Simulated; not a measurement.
# Li···CH3NO (charge +1): what the fields show

```xyz
7

Li   -0.2817   -0.0052   -2.8973
N     0.4720    0.3203    1.8332
C    -0.1956   -0.3026    0.8886
O    -0.0799   -0.0532   -0.3173
H     1.1284    1.0525    1.6038
H     0.3405    0.0781    2.8022
H    -0.8829   -1.0807    1.2401
```

Geometry: rigid move from PBE0-D4/def2-TZVP.

Level of theory: RKS PBE0-D4/def2-TZVPPD.

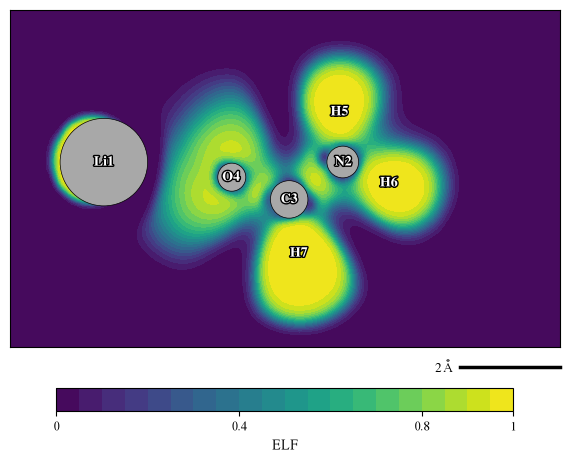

Figure 1. ELF on the molecular plane. Grey discs cover the atomic cores.

### Read the bonding off the picture.

- The section cuts through Li, N, C, O and H sites.
- C–O (1.24 Å): the ELF peaks at about 0.85 between the atoms: a polar covalent bond.
- C–N (1.31 Å): the ELF peaks at about 0.90 between the atoms (localised, covalent bonding).
- N–H (1.01 Å): the ELF climbs to about 1 towards the hydrogen, as it does in any bond to H; a covalent bond by its length.
- The ELF also peaks beside O4, away from the bonds: lone-pair regions.

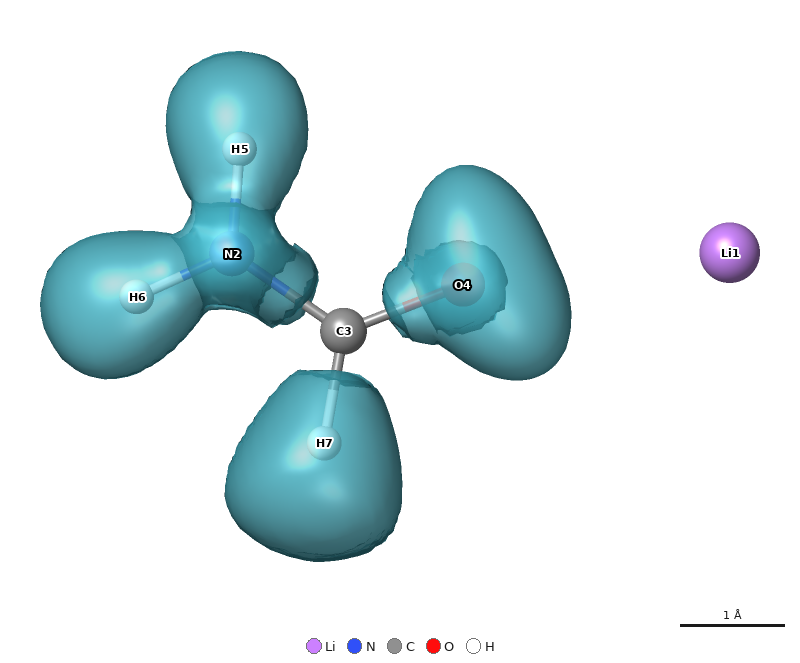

Figure 2. Isosurface of the ELF at 0.75 (cyan), seen across its widest extent. Core shells and regions of very low density are left out.

### Identify the bonds, lone pairs and shells in this picture.

The ELF exceeds this value in one region around a hydrogen nucleus, one region on O in which the atom's valence shell and bonds are merged and one joined region spread over several atoms (H, N), in which their bonds and any lone pairs are merged.

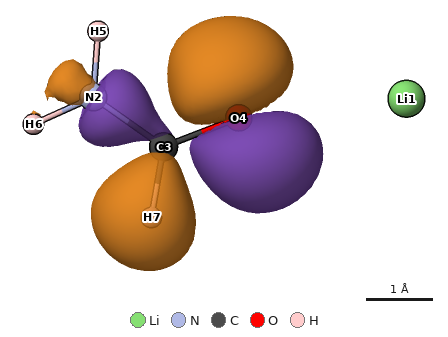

Figure 3. One frontier orbital at ±0.1 Å⁻³ᐟ² (orange and purple are the two phases), seen across its widest extent.

### Which orbital is it: HOMO or LUMO?

The HOMO, at −11.96 eV. It lies mainly on O4 (about 70 %), C3 (about 10 %) and H7 (about 10 %); it is symmetric in the molecular plane (an in-plane orbital: σ, lone-pair or in-plane π type); largely a lone pair of O4.

Run time: the PBE0-D4/def2-TZVPPD run behind this (7 atoms in its input) took 2.4 s on 2 threads of Arm Neoverse V1. Launch command: `dft run in.yaml --threads 2 --pin off --events-out ev --progress --plain --max-ram 5222MiB`. The host was shared, and the program was a development build.
